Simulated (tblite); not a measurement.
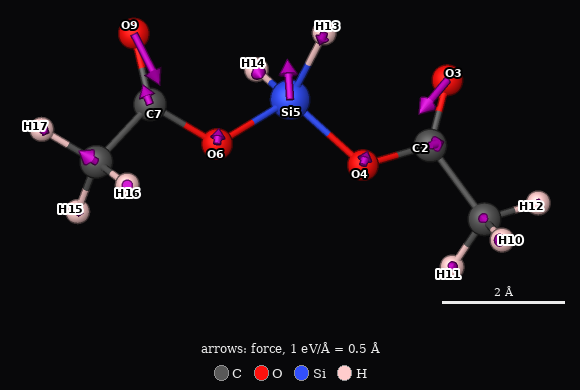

Starting geometry of C₄H₈O₄Si with the computed forces as purple arrows. The picture is a ball-and-stick view, seen at a tilt.

These are results of GFN2-xTB geometry optimisation, gas phase (tblite 0.8.0), not measurements. 

Is this structure relaxed? If not, where do the atoms go?

It isn't relaxed: the largest force vector, on an O atom, is 1.95 eV/Å. The final displacements have little in common with the starting forces (cosine between the two patterns 0.25). Over 48 geometry steps the energy falls by 28.2 kJ/mol. The Si atom moves most after the best rigid fit: 0.21 Å. By element the largest moves are Si 0.21 Å, H 0.19 Å, O 0.15 Å, C 0.15 Å. Some distances before and after: H–Si 1.488 → 1.452 Å, C–O 1.350 → 1.329 Å, C–O 1.217 → 1.200 Å, C–C 1.516 → 1.501 Å. Bond angles that change, for instance: O–Si–O 110.0° → 96.1°, O–C–O 127.3° → 121.9°, O–C–O 126.5° → 122.0°.

Run time: the GFN2-xTB geometry optimisation behind this (17 atoms in its input) took 0.28 s of wall time on one thread of Arm Neoverse V2, with a peak memory of 0.18 GiB. The host was shared with other jobs.
